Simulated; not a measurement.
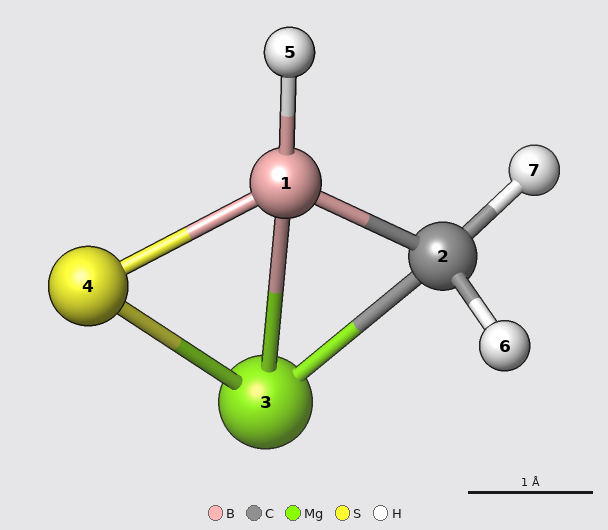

Orthographic view with a scale bar. The computed structure is the end point of a PBE0-D4/def2-TZVP optimisation. No frequency run is at hand to confirm it as a minimum.

Write Cartesian coordinates in Å in the frame of the picture: x to the right, y up, z towards the viewer, origin at the mean of the atomic positions.

```xyz
7
CH3BMgS
B   -0.48   0.48   0.41
C    0.80  -0.11  -0.28
Mg  -0.64  -1.30  -1.17
S   -2.08  -0.36   0.36
H   -0.45   1.54   0.98
H    1.30  -0.84   0.37
H    1.54   0.58  -0.66
```

Run time: the PBE0-D4/def2-TZVP run behind this (7 atoms in its input) took 73 s on 2 threads of Intel Xeon 6975P-C. The host was shared, so the time is rough. The program was a development build.
